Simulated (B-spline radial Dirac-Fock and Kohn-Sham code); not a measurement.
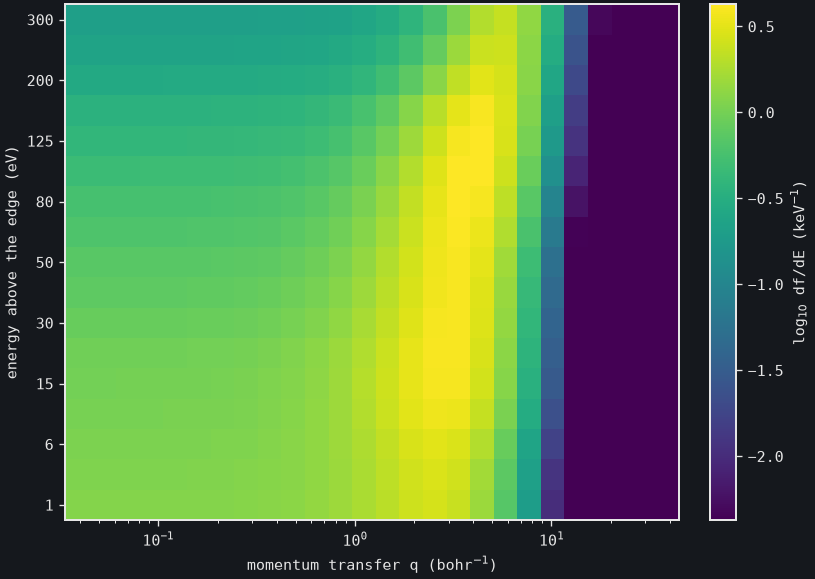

The generalised oscillator strength of one subshell against momentum transfer and energy above the edge (a Bethe surface; one row an energy, not to scale). Species: neutral Cm, O2 (5p1/2) edge at 313.0 eV. The calculation used first Born approximation, a Dirac–Hartree–Slater potential with a Latter tail, continuum alone (no white lines) (a B-spline radial atomic code).

### Is there a maximum at finite q at 50 eV above the edge?

Yes, 3.99 keV⁻¹ near q = 3.3 bohr⁻¹.
